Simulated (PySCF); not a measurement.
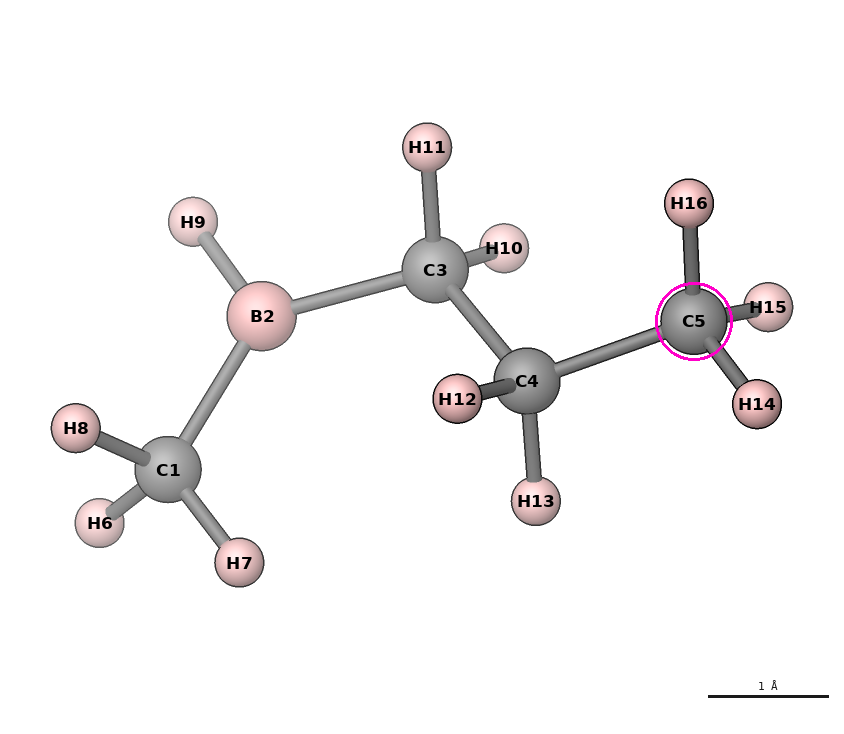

Orthographic view. Atoms fade into the background with distance from the viewer. Computed geometry: PBE0-D3(BJ)/def2-SVP optimisation. No frequency run is at hand to confirm it as a minimum.

**Name the neighbours of the circled atom.**

The circled atom is C5; it is bonded to C4, H14, H15, H16.

**What is the shortest path along bonds from the circled atom to H7?**

C5–C4–C3–B2–C1–H7, 5 bonds; through space the two are 4.37 Å apart.

**Of C1 and H8, which is nearer the viewer?**

H8; the bond to C1 points away from the viewer, so it looks shorter than its 1.11 Å.

The PBE0-D3(BJ)/def2-SVP geometry optimisation behind this (16 atoms in its input) took 23 s on one thread (processor not recorded).
